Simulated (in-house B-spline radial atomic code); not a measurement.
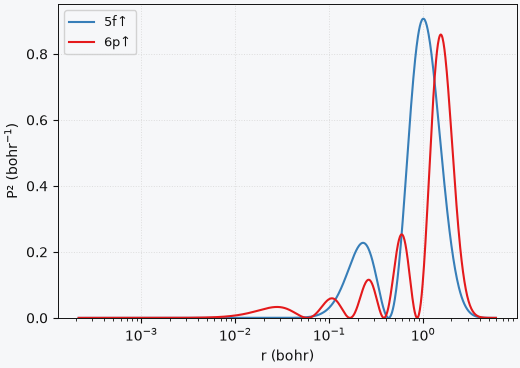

System: Np⁴⁺ (Z = 93, 89 electrons), configuration [Rn] 5f3 (high spin). Method: scalar-relativistic (spin-free one-electron X2C) BLYP, spin-polarised, spherical fractional occupations, Fermi nucleus, basis-set limit; computed with an in-house B-spline radial code. Radial functions and radii carry no picture-change correction.

The plot shows the radial probability densities P² of 6p up and 5f up.

**What does the plot show?**

5f up: outer maximum at 1.00 bohr, ⟨r⟩ = 1.27 bohr, 1 node, eigenvalue −41.9 eV; 6p up: outer maximum at 1.54 bohr, ⟨r⟩ = 1.69 bohr, 4 nodes, eigenvalue −60.1 eV.

The run behind this needed 0.31 s (wall time) on one thread (processor not recorded).
